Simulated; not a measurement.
## Collinear magnetic orders of 1 ML Cr on Au(111), hcp site, 3 substrate layers

Wanted: the moments of 1 ML Cr on Au(111), hcp site, 3 substrate layers and the energy of each order that was tried.

Calculated with an electronic-structure code; PBE; plane-wave spin-polarised DFT, collinear, PAW, self-consistent single point; PAW set soft_1.

### 1. Starting point

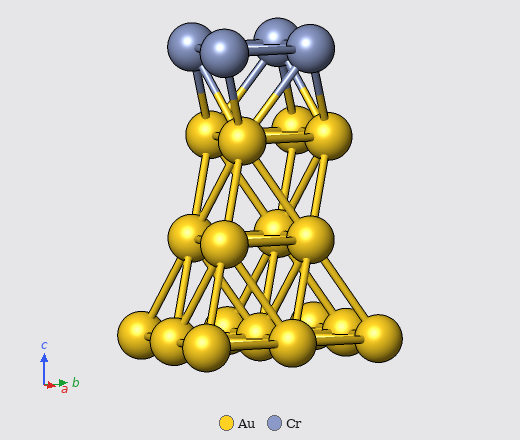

The cell as given, from the side, with the c axis up (gold yellow, chromium light blue). 2×2×1 cells are drawn. Some periodic images of atoms are drawn too.

The cell holds 4 atoms: 3 Au and 1 Cr. Cell: a = 2.878 Å, b = 2.878 Å, c = 20.852 Å, α = 90.0°, β = 90.0°, γ = 120.0°. pseudomorphic film on the measured substrate lattice, hard-sphere layer spacings, unrelaxed, 14 A of vacuum. Vacuum lies along c.

### 2. Run 1 (ferro +)

The first start has every moment pointing the same way.

File input.yaml:

```yaml
crystal:
  lattice:
    - [2.877925, 0.0, 0.0]
    - [-1.438962, 2.492356, 0.0]
    - [0.0, 0.0, 20.851825]
  atoms:
    - { symbol: Au, position: [0.0, 0.0, 0.335702] }
    - { symbol: Au, position: [0.666667, 0.333333, 0.448393] }
    - { symbol: Au, position: [0.333333, 0.666667, 0.561084] }
    - { symbol: Cr, position: [0.666667, 0.333333, 0.664298], spin: 2.5 }
magnetization:
  spin_polarized: true
kpoints:
  mp_grid: { grid: [18, 18, 1] }
hamiltonian:
  xc: pbe
  pseudopotentials: { kind: paw, paw: { folder: soft_1 } }
scf:
  occupations: { method: fermi_dirac, width: 0.1 }
checkpoint:
  write: ground.run
  compress: false
  write_wavefunctions: false
  write_every: 100000
output:
  write_density: true
  write_potential: true
  elf: true
  volumetric_format: npy
```

Launch:

```bash
dft run input.yaml --threads 4 --pin off --max-ram 8192MiB --backend cpu --events-out ev --progress --plain --runs-dir out
```

Numbers of over 12 decimals in the logs are rounded to 6 here.

The program printed:

```text
Warning: the atoms were moved onto the symmetric positions of the space group found under crystal.symmetry.tolerance 1.0e-5 (fractional; no operation is sought that the atoms, as they stand in a round, miss by more than twice it, and no atom is moved by as much as it), and the run uses the moved positions. Before a round's move an operation carried an atom to 3.60e-6 Å from where it should land, the largest such dist [...]
Engine: dft, aarch64-unknown-linux-gnu
Pseudopotentials: kind: paw
Pseudopotential: Au, paw, valence charge 19, recommended cutoff 420 eV (normal), soft_1/Au.paw
Pseudopotential: Cr, paw, valence charge 14, recommended cutoff 420 eV (normal), soft_1/Cr.paw
Functional definition: PBE
  parameter kappa = 0.804
  parameter beta = 0.066725
  exchange = pbe_x(kappa = kappa, mu = beta*pi^2/3)
  correlation = pbe_c(beta = beta)
Crystal: 4 atoms, lattice volume = 149.566 Å³
Basis set: ecut = 420 eV, 2913 PW (Γ)
Bands: 45, of which v1, the nominal top of the filled ones, is band 36 counted from 1 (35 counted from 0)
Symmetry: 6 space group operations
Space group: P3m1 (ITA 156), of the structure as read, at distance tolerance 5.3e-5 Å
Magnetic group: BNS 156.49 (UNI 1279), of the structure as read, at distance tolerance 5.3e-5 Å
k-points: 37 of 324 (time reversal used)
Non-local potential: Au, projectors of the file, l = 0: 3, l = 1: 2, l = 2: 2, l = 3: 1
Non-local potential: Cr, projectors of the file, l = 0: 3, l = 1: 2, l = 2: 3, l = 3: 1
PAW form: soft (Blöchl's): semilocal exchange-correlation on the pseudo side does not see the compensation charge
PAW one-centre angular grid: Au, 590 points (default); XC on 64 Gauss nodes
PAW one-centre angular grid: Cr, 590 points (default); XC on 64 Gauss nodes
Initial density: superposition of atomic densities (neutral atoms: chi_scale 0, normalization atom)
Starting moments: Σ|m| = 2.5 μB on 1 of 4 sites
Initial wavefunctions: pseudopotential atomic-orbital guess
Functional: x = pbe(κ = 0.804, μ = 0.219515), c = pbe(β = 0.066725)
SCF iter   1: F=—  HF=-42830.848156 eV  |F-HF|=—  |Δ(HF+E_count)|=         —  Δρ=4.52e-2 (↑4.52e-2 ↓3.00e-2)  dr2=1.29e1  dr2_m=6.58e-1  M=1.540 μB ∫|m|=1.574 μB  β_m=0.30  ethr=3.10e-3  ⟨swp⟩=8.3  Hψ=14253  notcnv=0  defer=9
Mixer restart at iter 1: flushing history
preconditioner: auto → LDOS  [metal: Δε(μ)=0.002 eV  Ē_g=7.342 eV  σ=0.100 eV  W_gap=0.00  n_scr=14 (ndim 8)  ℏωp=19.0 eV  f_vac=0.508  D(μ)=4.56/eV (n_scr^D=14)]
spin=Collinear: LDOS preconditioning applied to the charge; magnetization (m = ρ↑ − ρ↓) channel mixes plain (no charge-response kernel on spin).
SCF iter   2: F=—  HF=-42829.539992 eV  |F-HF|=—  |Δ(HF+E_count)|=    1.31e0  Δρ=3.31e-2 (↑3.29e-2 ↓3.31e-2)  dr2=2.80e0  dr2_m=1.26e0  M=3.448 μB ∫|m|=3.501 μB  β_m=0.31  ethr=3.10e-3  ⟨swp⟩=2.2  Hψ=6054  notcnv=0  defer=79
SCF iter   3: F=—  HF=-42829.314509 eV  |F-HF|=—  |Δ(HF+E_count)|=   2.25e-1  Δρ=2.89e-2 (↑2.89e-2 ↓2.56e-2)  dr2=1.04e0  dr2_m=9.32e-1  M=3.634 μB ∫|m|=3.701 μB  β_m=0.38  ethr=3.10e-3  ⟨swp⟩=1.7  Hψ=3446  notcnv=0  defer=79
SCF iter   4: F=—  HF=-42829.228528 eV  |F-HF|=—  |Δ(HF+E_count)|=   8.60e-2  Δρ=1.74e-2 (↑1.74e-2 ↓1.54e-2)  dr2=2.30e-1  dr2_m=3.43e-1  M=3.732 μB ∫|m|=3.816 μB  β_m=0.49  ethr=1.46e-3  ⟨swp⟩=2.0  Hψ=4148  notcnv=0  defer=102
SCF iter   5: F=—  HF=-42829.191906 eV  |F-HF|=—  |Δ(HF+E_count)|=   3.66e-2  Δρ=5.93e-3 (↑5.93e-3 ↓4.64e-3)  dr2=3.48e-2  dr2_m=3.69e-2  M=3.870 μB ∫|m|=3.970 μB  β_m=0.63  ethr=3.24e-4  ⟨swp⟩=2.0  Hψ=5253  notcnv=0  defer=102
SCF iter   6: F=—  HF=-42829.190740 eV  |F-HF|=—  |Δ(HF+E_count)|=   1.17e-3  Δρ=4.17e-3 (↑4.17e-3 ↓3.23e-3)  dr2=7.47e-3  dr2_m=1.84e-2  M=3.880 μB ∫|m|=3.981 μB  β_m=0.70  ethr=4.90e-5  ⟨swp⟩=1.8  Hψ=4069  notcnv=0  defer=113
SCF iter   7: F=—  HF=-42829.189070 eV  |F-HF|=—  |Δ(HF+E_count)|=   1.67e-3  Δρ=1.73e-3 (↑1.73e-3 ↓1.41e-3)  dr2=1.66e-3  dr2_m=3.31e-3  M=3.894 μB ∫|m|=3.998 μB  β_m=0.73  ethr=1.05e-5  ⟨swp⟩=2.1  Hψ=5006  notcnv=0  defer=116
SCF iter   8: F=—  HF=-42829.188947 eV  |F-HF|=—  |Δ(HF+E_count)|=   1.23e-4  Δρ=1.23e-3 (↑1.23e-3 ↓9.68e-4)  dr2=1.06e-3  dr2_m=1.63e-3  M=3.902 μB ∫|m|=4.006 μB  β_m=0.87  ethr=2.34e-6  ⟨swp⟩=1.4  Hψ=3514  notcnv=0  defer=116
SCF iter   9: F=—  HF=-42829.188772 eV  |F-HF|=—  |Δ(HF+E_count)|=   1.75e-4  Δρ=2.48e-4 (↑2.48e-4 ↓2.11e-4)  dr2=4.87e-5  dr2_m=6.67e-5  M=3.912 μB ∫|m|=4.017 μB  β_m=0.76  ethr=1.49e-6  ⟨swp⟩=2.0  Hψ=4516  notcnv=0  defer=116
SCF iter  10: F=—  HF=-42829.188759 eV  |F-HF|=—  |Δ(HF+E_count)|=   1.37e-5  Δρ=3.03e-5 (↑3.03e-5 ↓2.29e-5)  dr2=3.46e-6  dr2_m=4.12e-7  M=3.913 μB ∫|m|=4.019 μB  β_m=0.76  ethr=6.86e-8  ⟨swp⟩=2.4  Hψ=5937  notcnv=0  defer=116
SCF iter  11: F=—  HF=-42829.188760 eV  |F-HF|=—  |Δ(HF+E_count)|=   9.21e-7  Δρ=1.85e-5 (↑1.85e-5 ↓8.96e-6)  dr2=4.51e-7  dr2_m=1.97e-7  M=3.914 μB ∫|m|=4.019 μB  β_m=0.73  ethr=4.87e-9  ⟨swp⟩=2.8  Hψ=5920  notcnv=0  defer=116
SCF iter  12: F=—  HF=-42829.188760 eV  |F-HF|=—  |Δ(HF+E_count)|=   9.08e-8  Δρ=6.74e-6 (↑6.74e-6 ↓3.20e-6)  dr2=1.12e-7  dr2_m=2.24e-8  M=3.914 μB ∫|m|=4.019 μB  β_m=0.84  ethr=6.35e-10  ⟨swp⟩=2.2  Hψ=5494  notcnv=0  defer=116
SCF iter  13: F=-42829.188760 eV  HF=-42829.188760 eV  |F-HF|=2.74e-9  |Δ(HF+E_count)|=   6.21e-8  Δρ=1.50e-6 (↑1.29e-6 ↓1.50e-6)  dr2=7.42e-9  dr2_m=9.26e-10  M=3.914 μB ∫|m|=4.019 μB  ethr=1.41e-10  ⟨swp⟩=11.6  Hψ=9594  notcnv=0
SCF 1 converged in 13 iterations: F = -42829.188760 eV  dr2 = 7.42e-9
  greatest PAW one-centre occupation: 1.000 electrons in one spin orbital (limit 2), on the Au atom at site 2 (counted from 0), in its partial waves of l = 0
WARN: The output density's exchange-correlation potential varies sharply where the density is thin. Do not read a vacuum level from v_tot or v_xc, or from such a field of the output density. On a cell that repeats whose density bears no net charge and no dipole along the vacuum's axis use v_es (v_loc + v_h of the components); under efield.dipole_correction with no amplitude use v_es + v_field, which holds any externa [...]
SCF converged after 13 iterations
Magnetization: 3.9136 μB (37.4568 up, 33.5432 down)
Absolute magnetization: 4.0209 μB (∫|ρ↑−ρ↓|, with the PAW one-centre terms)
Spin contamination: 0.1262 ħ² per cell (⟨S²⟩ above its minimum at these occupations)
Per-site moments (μB) at R_I (Å): [(-0.00999898, 1.187143), (-0.00704601, 1.187143), (0.084574, 1.121574), (3.350616, 1.121574)]
Free energy (F): -42829.188760 eV
Harris-Foulkes:  -42829.188760 eV  (|F-HF|=2.74e-9)
Internal energy: -42829.089638 eV  (E = F + TS)
E sigma→0 (E₀):  -42829.139199 eV
Entropy (-TS):   -0.099122 eV (-24.780 meV/atom)
Fermi energy:    5.940222 eV
--- Per-component energies (eV) ---
  E_band       = -1779.131126
  E_kinetic    = 2034.241857
  E_local      = -81579.076157  (includes V_loc(G=0)·N_el)
  E_nonlocal   = 343.322016
  E_hartree    = 39908.894522
  E_xc         = -759.153186
  E_vxc        = -928.265855  (∫ρ·V_xc dr)
  E_paw        = -30419.158184  (= ΣΔE_a)
  E_vpaw       = -1467.142493  (= ΣTr[D̂ρ^β])
  E_aug_tail   = 0.005842  (compensation charges beyond the density's cutoff)
  E_ewald      = 27641.833652
  E_smearing   = -0.099122  (= −TS)
  E_closure    = -0.000000  (closes the sum)
  Σ components = -42829.188760   (vs F -42829.188760, Δ=0.00e0)
--- Band table (eV; the first three rows and the last of 74) ---
  k-point 0 ↑: bands = [... 32 lower, 3.7970, 3.7970, 3.8826, 4.7785, 4.7808, 4.7808, 5.7890, 5.7890, ... 5 higher]
  k-point 1 ↑: bands = [... 32 lower, 3.6527, 3.7996, 3.9737, 4.7458, 4.7977, 4.8185, 5.6895, 5.7852, ... 5 higher]
  k-point 2 ↑: bands = [... 32 lower, 3.4872, 3.8056, 4.1469, 4.6712, 4.7729, 4.9296, 5.7743, 5.9013, ... 5 higher]
  k-point 36 ↓: bands = [... 32 lower, 6.6953, 7.1213, 7.4926, 8.2717, 9.0957, 9.2379, 9.4114, 11.0385, ... 5 higher]
```

Elapsed: 27 s, on 4 threads of Arm Neoverse V1, shared host; peak memory 0.79 GiB; 98 s of CPU time.

Site moment by atom:

```tsv
atom	site moment (μB)
Au1	-0.01
Au2	-0.01
Au3	0.08
Cr4	3.35
```

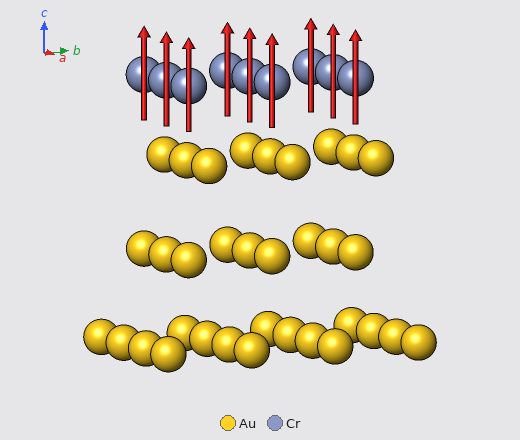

Site moment as arrows, the longest 3.35 μB. Up and down stand for the sign. Arrows give size and sign along the axis of quantisation, drawn up and down the page. 3×3×1 cells are drawn. Some periodic images of atoms are drawn too.

The run ends ferromagnetic, with moments up to 3.35 μB.

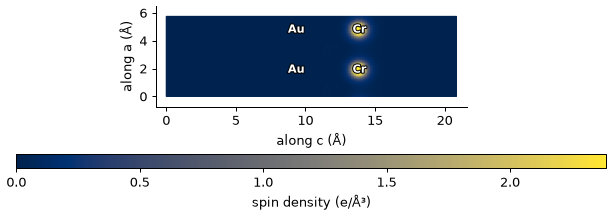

Spin density in the ca plane at fractional y = 0.333, with atoms of Au and Cr within 0.2 Å of it.

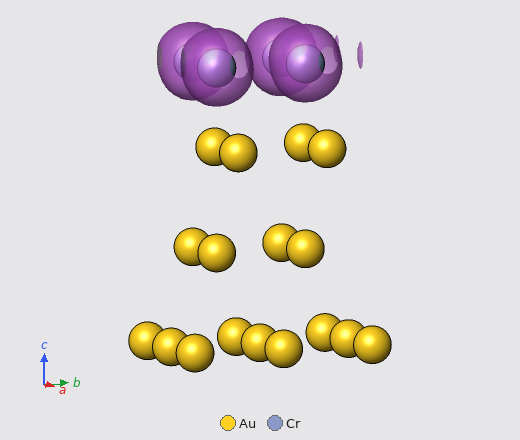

Surface of spin density = 0.21 e/Å³, which holds about 70 % of the integral of its size. 2×2×1 cells are drawn.

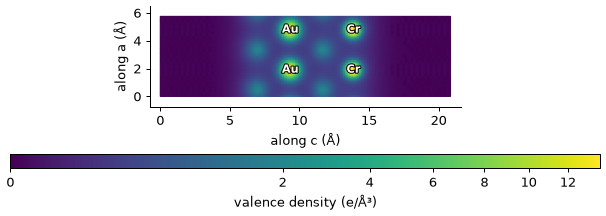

Valence density in the ca plane at fractional y = 0.333, with atoms of Au and Cr within 0.2 Å of it. It is the smooth field of the valence electrons, not physical close to the nuclei. The colour scale is stretched toward low values.

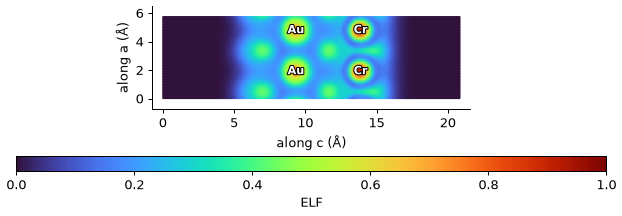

ELF in the ca plane at fractional y = 0.333, with atoms of Au and Cr within 0.2 Å of it. It is the smooth field of the valence electrons, not physical close to the nuclei.

### 3. Run 2 (antiferro q=(0,1/2,0) +−)

Wavevectors q are in fractions of the reciprocal vectors of the first cell as typed.

Opposed moments come next; the k mesh has the same density, so that energies compare.

This order needs a doubled cell of 8 atoms.

input.yaml, the sections that differ from step 2:

```yaml
crystal:
  lattice:
    - [2.877925, 0.0, 0.0]
    - [-2.877924, 4.984712, 0.0]
    - [0.0, 0.0, 20.851825]
  atoms:
    - { symbol: Au, position: [0.0, 0.0, 0.335702] }
    - { symbol: Au, position: [0.0, 0.5, 0.335702] }
    - { symbol: Au, position: [0.666667, 0.1666665, 0.448393] }
    - { symbol: Au, position: [0.666667, 0.6666665, 0.448393] }
    - { symbol: Au, position: [0.333333, 0.3333335, 0.561084] }
    - { symbol: Au, position: [0.333333, 0.8333335, 0.561084] }
    - { symbol: Cr, position: [0.666667, 0.1666665, 0.664298], spin: 2.5 }
    - { symbol: Cr, position: [0.666667, 0.6666665, 0.664298], spin: -2.5 }
kpoints:
  mp_grid: { grid: [18, 9, 1] }
# magnetization, hamiltonian, scf, checkpoint: as in step 2
# output: removed
```

The program printed:

```text
[...]
Crystal: 8 atoms, lattice volume = 299.133 Å³
Basis set: ecut = 420 eV, 5857 PW (Γ)
Bands: 89, of which v1, the nominal top of the filled ones, is band 71 counted from 1 (70 counted from 0)
Symmetry: 2 space group operations
[...]
k-points: 50 of 162 (time reversal used)
[...]
Starting moments: Σ|m| = 5 μB on 2 of 8 sites
Starting magnetic order: antiferromagnet; a translation exchanges its spin sublattices: spin-degenerate at every k-point
[...]
SCF iter   1: F=—  HF=-85662.220165 eV  |F-HF|=—  |Δ(HF+E_count)|=         —  Δρ=3.25e-2 (↑3.25e-2 ↓3.25e-2)  dr2=2.33e1  dr2_m=5.57e-1  M=0.000 μB ∫|m|=6.088 μB  β_m=0.30  ethr=3.10e-3  ⟨swp⟩=6.6  Hψ=17487  notcnv=0  defer=106
[...]
SCF iter  12: F=-85659.217896 eV  HF=-85659.217896 eV  |F-HF|=2.18e-8  |Δ(HF+E_count)|=   5.20e-7  Δρ=1.10e-6 (↑1.10e-6 ↓1.10e-6)  dr2=2.68e-8  dr2_m=6.47e-10  M=0.000 μB ∫|m|=8.050 μB  ethr=7.04e-11  ⟨swp⟩=1.1  Hψ=11079  notcnv=0
SCF 1 converged in 12 iterations: F = -85659.217896 eV  dr2 = 2.68e-8
[...]
SCF converged after 12 iterations
Magnetization: 0.0000 μB (71.0000 up, 71.0000 down)
Absolute magnetization: 8.0634 μB (∫|ρ↑−ρ↓|, with the PAW one-centre terms)
[...]
Per-site moments (μB) at R_I (Å): [(0.000496723, 1.187143), (-0.000496723, 1.187143), (0.00281174, 1.187143), (-0.00281174, 1.187143), (0.025162, 1.121574), (-0.025162, 1.121574), (3.513272, 1.121574), (-3.513272, 1.121574)]
Free energy (F): -85659.217896 eV
[...]
Internal energy: -85659.096907 eV  (E = F + TS)
E sigma→0 (E₀):  -85659.157401 eV
Entropy (-TS):   -0.120989 eV (-15.124 meV/atom)
Fermi energy:    5.853507 eV
[...]
```

Wall time 49 s (4 threads); peak memory 1.8 GiB; 3.2 min of CPU time.

Site moment by atom:

```tsv
atom	site moment (μB)
Au1	0.00
Au2	0.00
Au3	0.00
Au4	0.00
Au5	0.03
Au6	-0.03
Cr7	3.51
Cr8	-3.51
```

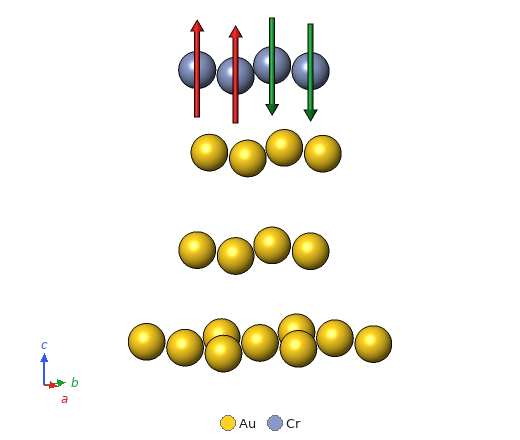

Site moment as arrows, the longest 3.51 μB. Up and down stand for the sign. Arrows give size and sign along the axis of quantisation, drawn up and down the page. The two directions have two colours. 2×1×1 cells are drawn. Some periodic images of atoms are drawn too.

The run ends antiferromagnetic, with moments up to 3.51 μB, 105 meV an atom below the first run in free energy.

### 4. The states side by side

Lowest of the starts tried; no proof of the ground state. Ranking, by row:

```tsv
typed order	final state	order kept	energy over the lowest (meV an atom)	energy (meV a magnetic atom)	largest moment (μB)	net moment (μB a cell)	atoms
antiferro q=(0,1/2,0) +-	antiferromagnetic	yes	0	0	3.513	0	8
ferro +	ferromagnetic	yes	105	420.2	3.351	3.914	4
```

### 5. Outcome

```
lowest state found                : antiferromagnetic (typed antiferro q=(0,1/2,0) +−)
largest site moment in that state : 3.51 μB
net moment a cell in that state   : 0 μB
next state                        : ferromagnetic, 420 meV a magnetic atom higher
```

In words: Of the runs that finished, the antiferromagnetic state from the start «antiferro q=(0,1/2,0) +−» lies lowest, with moments up to 3.51 μB, 420 meV a magnetic atom below the next, a ferromagnetic state. The moments on Cr change by no more than 5 % between the orders, so they keep their size.

What this leaves open: Only free energies at a smearing of 0.1 eV are compared; with states at the Fermi level the differences shift at zero width. Only 2 distinct collinear end states were compared; further patterns, canted and longer-period orders are not in the ranking.

[Logs and program files are shortened in this print: banners, set-up blocks, solver, clock and traceback lines can be left out without a mark of their own.]

[Logs are printed without paths, hosts, clocks, repeated set-up lines and the standing remarks that a program may print on its own settings, such as how far it seeks lower states.]

[Hosts, paths, dates, database ids (printed as entryN), source tags and the programs' standing remarks are cut or masked in the printed files.]

[Where a cell is said to come from a database of computed structures, the database is the Materials Project.]
